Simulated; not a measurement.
# Single-point calculation, with input and output: SiO₂ (charge +1)

System: SiO₂, charge +1, multiplicity 2.
Method: B2PLYP/def2-TZVPP, UKS.

The geometry was optimised with B3LYP/def2-SVP.

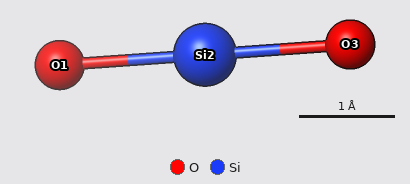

Figure 1. The input geometry (ball-and-stick view, seen at a tilt; atoms are numbered from 1 in the order of the input). Bond lengths as drawn: O–Si 1.56 Å.

## Input
```yaml
crystal:
  periodic: [false, false, false]
  atoms:
    - {symbol: O, position_ang: [0.722724, 1.273649, 0.537344]}
    - {symbol: Si, position_ang: [-0.000008, -0.000001, -0.000000]}
    - {symbol: O, position_ang: [-0.722726, -1.273658, -0.537344]}
basis:
  gaussian:
    orbitals: def2-TZVPP
magnetization:
  spin_polarized: true
  initial_magnetization: 1
total_charge: 1
hamiltonian:
  xc: {name: B2PLYP}
correlation:
  frozen_orbitals: {O: 1, Si: 5}
```

Machine: 1 thread of Arm Neoverse V2, 24 GiB of memory available, shared host.

Run as:
```bash
dft run run.yaml --threads 1 --pin off --max-ram 3480MiB --events-out events.jsonl --progress --plain --runs-dir runs
```

## Output
```
Functional definition: B2PLYP
  name "B2PLYP"
  parameter a = 0.53
  parameter c = 0.27
  exchange = (1 - a)*b88_x + a*exact_x
  correlation = (1 - c)*lyp_c + c*(mp2_os + mp2_ss)
657 factors; integrals over basis functions are off by at most 1.5e-3 eV
mean field evaluation 1: about -11936.9330 eV, gradient 6.2e1 eV
mean field evaluation 2: about -11937.0526 eV, gradient 6.1e1 eV
mean field evaluation 4: about -11950.3921 eV, gradient 5.3e0 eV
mean field evaluation 8: about -11950.6337 eV, gradient 7.4e-1 eV
mean field evaluation 16: about -11950.6502 eV, gradient 1.7e-3 eV
mean field evaluation 32: about -11950.6502 eV, gradient 4.6e-5 eV
mean field evaluation 64: about -11950.6497 eV, gradient 2.0e-1 eV
mean field evaluation 96: about -11950.6502 eV, gradient 1.6e-7 eV
mean field evaluation 128: about -11950.6502 eV, gradient 7.7e-4 eV
mean field -11950.65024914 eV, -439.1782962142 hartree, gradient 4.2e-10 eV, S^2 0.902007; 2 other end points of the search recorded, 0 dependent functions left out
7 core orbitals not correlated: weight in the atoms' cores, before any rotation towards them, 1.000 or more for the frozen orbitals, at most 0.000 for the correlated occupied ones
reference -11950.65036296 eV, -439.1783003971 hartree; 8, 7 occupied and 89, 90 virtual orbitals, 657 factors
second order -18.47290819 eV of doubles, -0.00000000 eV of singles
Total energy: -11955.63804817 eV, -439.3615944478 hartree
```

## Results in brief

```csv
quantity,value
outcome,converged
total energy,−439.361594 hartree
SCF energy,−439.178300 hartree
basis functions,104
⟨S²⟩,0.902
SCF solution under orbital rotations,stable
wall time,2.5 min
peak memory,0.22 GiB
```

## Remarks

⟨S²⟩ is 0.90 against 0.75 for a pure state: the solution is spin-contaminated.
